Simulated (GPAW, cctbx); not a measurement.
# RbMgF₃: does the functional change the density? PBE, LDA and SCAN

RbMgF₃ in the cubic space group Pm3̄m; a = 4.107 Å. The same cell was run with PBE, LDA and SCAN in GPAW, and the bars show how far three structure factors of the conventional cell lie from those by PBE. The geometry is the one relaxed with PBE. Core electrons are frozen as in free atoms, for SCAN as in those by PBE.

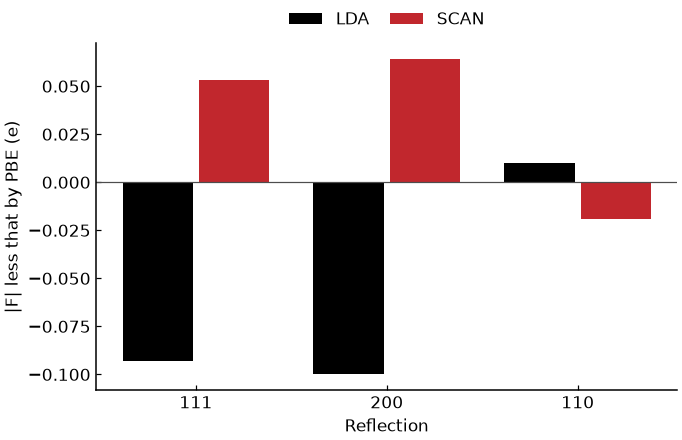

| functional | F(111) (e) | F(200) (e) | F(110) (e) |
| --- | --- | --- | --- |
| PBE | 40.447 | 53.879 | 32.337 |
| LDA | 40.354 | 53.779 | 32.347 |
| SCAN | 40.500 | 53.943 | 32.318 |

The largest difference is −0.100 e, by LDA on 200. For comparison, bonding itself changes |F| of 200 by 0.547 e with PBE, so the choice of functional is a small correction to it. The run says nothing on whether this crystal structure is the stable one.

Unless a measurement is named, the values are calculated.

Measured cost of the runs behind these results (RbMgF3), on shared hosts:

| program | run | level | atoms | k-mesh | cutoff | hardware | runs | wall time |
| --- | --- | --- | --- | --- | --- | --- | --- | --- |
| GPAW | SCF and density | PBE | 5 | 5×5×5 | 550 eV | 4 MPI ranks of Arm Neoverse V2 | 1 | 5.9 s |
| cctbx | structure factors | – | – | – | – | 1 thread of Arm Neoverse V2 | 2 | 0.23 to 0.24 s each |
| GPAW | SCF and density | LDA | 5 | 5×5×5 | 550 eV | 4 MPI ranks of Arm Neoverse V2 | 1 | 5.6 s |
| GPAW | SCF and density | SCAN | 5 | 5×5×5 | 550 eV | 4 MPI ranks of Arm Neoverse V2 | 1 | 30 s |

Each time is that of one step. Some steps read the files of earlier runs, which need not all be listed here.
